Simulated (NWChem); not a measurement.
# UB97-GGA1/6-31G(d) (Cartesian functions) run of SiAsH5F+ (SMILES F[SiH2][AsH3+])

Aim: the solvation energy at fixed shape (SMD, toluene) of SiAsH5F+ at UB97-GGA1/6-31G* (Cartesian functions), from 2 runs. 

The calculation is run with NWChem 7.3.0.

1 further run of the same task is left out (set aside as unsound or not needed).

### Step 1. The system as given

SiAsH5F+ has 8 atoms, charge +1, and is taken as a singlet. As SMILES, `F[SiH2][AsH3+]`. The shape comes from GFN2-xTB, which is rough for such elements, and wasn't checked as a minimum.

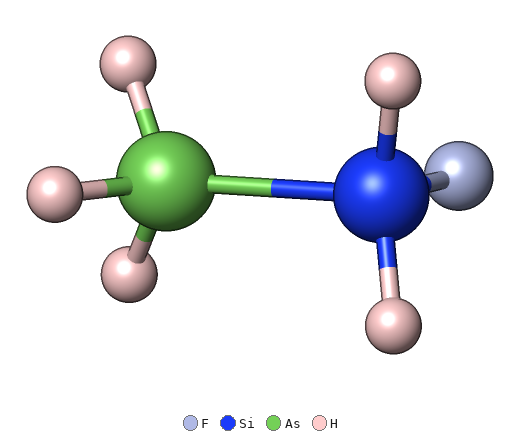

Viewed from a chosen angle; fluorine light blue, silicon blue, arsenic green, hydrogen pink.

### Step 2. Energy and one-electron properties at UB97-GGA1/6-31G(d) (Cartesian functions)

Contents of asfh5si.nw:

```
start asfh5si
memory stack 880 mb heap 220 mb global 1100 mb
charge 1

geometry units au noautosym nocenter noautoz
   F     -3.42851121     2.06775722    -1.03468175
   Si    -0.83304797     1.13761513    -2.22076835
   As     0.82911734    -0.94306782     1.63397059
   H     -1.32097525    -0.91776439    -3.97670186
   H      0.81373497     3.30324127    -2.61141253
   H      1.22847316     0.57632867     3.94130729
   H      3.32999979    -2.17891091     1.50518576
   H     -0.61879082    -3.04518027     2.76310085
end

basis
   * library 6-31G*
end

dft
   xc becke97gga1
   odft
   grid fine
   iterations 150
   mulliken
end

property
   efield
   electrondensity
   esp
end

task dft property
```

On the command line:

```bash
$ nwchem asfh5si.nw > asfh5si.out
```

Log:

```text
[...]
          Wavefunction type:  spin polarized.
          No. of atoms     :     8
          No. of electrons :    60
[...]
          Charge           :     1
          Spin multiplicity:     1
[...]
          AO basis - number of functions:    79
[...]
              XC Information
              --------------
               Becke 1997GGA-1 Method XC Potential
               Becke 1997GGA-1 Exchange Functional  1.000
             Becke 1997GGA-1 Correlation Potential  1.000
[...]
 d= 0,ls=0.0,diis     1  -2629.0284581391 -2.89D+03  1.70D-02  2.30D+00     3.6
[...]
 d= 0,ls=0.0,diis    10  -2629.2711039452 -2.48D-08  6.61D-07  6.50D-09    26.2
[...]
         Total DFT energy =    -2629.271103945204
      One electron energy =    -4171.650219758949
           Coulomb energy =     1396.617981381800
    Exchange-Corr. energy =     -117.819622540935
 Nuclear repulsion energy =      263.580756972880
[...]
      Total Density - Mulliken Population Analysis
     ---------------------------------------------
    Atom       Charge   Shell Charges
 -----------   ------   -------------------------------------------------------
    1 F    9     9.31   1.99  0.98  3.32  0.89  2.03  0.10
    2 Si  14    13.19   2.00  1.99  5.97  1.02  1.69  0.18  0.10  0.24
    3 As  33    33.06   2.00  1.98  6.00  1.91  5.99  1.40  2.91  0.17  0.39  7.06  2.90  0.36
    4 H    1     0.99   0.51  0.48
    5 H    1     0.99   0.51  0.48
    6 H    1     0.82   0.48  0.34
    7 H    1     0.83   0.48  0.35
    8 H    1     0.82   0.48  0.34
[...]
      <S2> =     -0.0000 (Exact =     0.0000)
[...]
```

Wall time 27 s (1 thread of Intel Xeon Platinum 8488C (Sapphire Rapids), shared host); peak memory 0.12 GiB.

Atomic charges (e):

```csv
atom,Mulliken,Löwdin
F1,-0.310,-0.280
Si2,+0.810,+0.660
As3,-0.060,+0.070
H4,+0.010,+0.040
H5,+0.010,+0.040
H6,+0.180,+0.160
H7,+0.170,+0.150
H8,+0.180,+0.160
```

### Step 3. Energy and one-electron properties at UB97-GGA1/6-31G(d) (Cartesian functions, SMD toluene)

Contents of nw.nw:

```
start nw
title "AsFH5Si properties"
memory stack 880 mb heap 220 mb global 1100 mb
charge 1
geometry units angstroms noautosym nocenter noautoz
  F    -1.814290    1.094210   -0.547530
  Si   -0.440830    0.602000   -1.175180
  As    0.438750   -0.499050    0.864660
  H    -0.699030   -0.485660   -2.104380
  H     0.430610    1.748000   -1.381900
  H     0.650080    0.304980    2.085650
  H     1.762160   -1.153030    0.796510
  H    -0.327450   -1.611440    1.462170
end
basis "ao basis"
  * library 6-31G*
end
cosmo
  do_cosmo_smd true
  solvent toluene
end
dft
  xc becke97gga1
  odft
  grid fine
  iterations 150
  mulliken
end
property
  efield
  electrondensity
  esp
end
task dft property
```

On the command line:

```bash
$ nwchem nw.nw > nw.out
```

Log:

```text
[...]
          Wavefunction type:  spin polarized.
          No. of atoms     :     8
          No. of electrons :    60
[...]
          Charge           :     1
          Spin multiplicity:     1
[...]
          AO basis - number of functions:    79
[...]
              XC Information
              --------------
               Becke 1997GGA-1 Method XC Potential
               Becke 1997GGA-1 Exchange Functional  1.000
             Becke 1997GGA-1 Correlation Potential  1.000
[...]
 d= 0,ls=0.0,diis     1  -2629.0284581518 -2.89D+03  1.70D-02  2.30D+00     3.4
[...]
 d= 0,ls=0.0,diis     7  -2629.3321015750 -3.92D-09  3.42D-07  5.28D-10    50.5
[...]
         Total DFT energy =    -2629.332101574996
      One electron energy =    -4164.432293445880
           Coulomb energy =     1396.322039082571
    Exchange-Corr. energy =     -117.817394374630
 Nuclear repulsion energy =      263.580775974145
             COSMO energy =       -6.985228811202
[...]
      Total Density - Mulliken Population Analysis
     ---------------------------------------------
    Atom       Charge   Shell Charges
 -----------   ------   -------------------------------------------------------
    1 F    9     9.33   1.99  0.98  3.33  0.89  2.05  0.10
    2 Si  14    13.21   2.00  1.99  5.97  1.01  1.69  0.18  0.12  0.24
    3 As  33    33.00   2.00  1.98  6.00  1.91  5.99  1.41  2.87  0.16  0.38  7.06  2.90  0.35
    4 H    1     0.99   0.51  0.48
    5 H    1     0.99   0.51  0.48
    6 H    1     0.82   0.48  0.34
    7 H    1     0.83   0.48  0.35
    8 H    1     0.82   0.48  0.34
[...]
      <S2> =     -0.0000 (Exact =     0.0000)
[...]
```

It took 51 s on 1 thread of Intel Xeon Platinum 8488C (Sapphire Rapids), shared host; peak memory 0.12 GiB.

Atomic charges (e):

```csv
atom,Mulliken,Löwdin
F1,-0.330,-0.300
Si2,+0.790,+0.660
As3,+0.000,+0.100
H4,+0.010,+0.040
H5,+0.010,+0.040
H6,+0.180,+0.160
H7,+0.170,+0.150
H8,+0.180,+0.160
```

### Step 4. Results

Level: UB97-GGA1/6-31G* (Cartesian functions).

| quantity | value |
| --- | --- |
| gas phase: total energy | -2629.27110 Eh |
| gas phase: HOMO energy | -13.90 eV |
| gas phase: LUMO energy | -7.09 eV |
| gas phase: HOMO–LUMO gap | 6.81 eV |
| SMD, toluene: total energy | -2629.33210 Eh |
| SMD, toluene: HOMO energy | -10.93 eV |
| SMD, toluene: LUMO energy | -4.13 eV |
| SMD, toluene: HOMO–LUMO gap | 6.80 eV |
| SMD, toluene: solvent term in the energy | -160.1 kJ/mol |
| energy change from gas to solvent at fixed shape | -1.660 eV |

What this shows: The solvent model (SMD, toluene) lowers the energy by 1.66 eV (−38 kcal/mol) at the same shape. Mulliken charges (SMD, toluene) run from -0.33 on F1 to +0.79 on Si2.
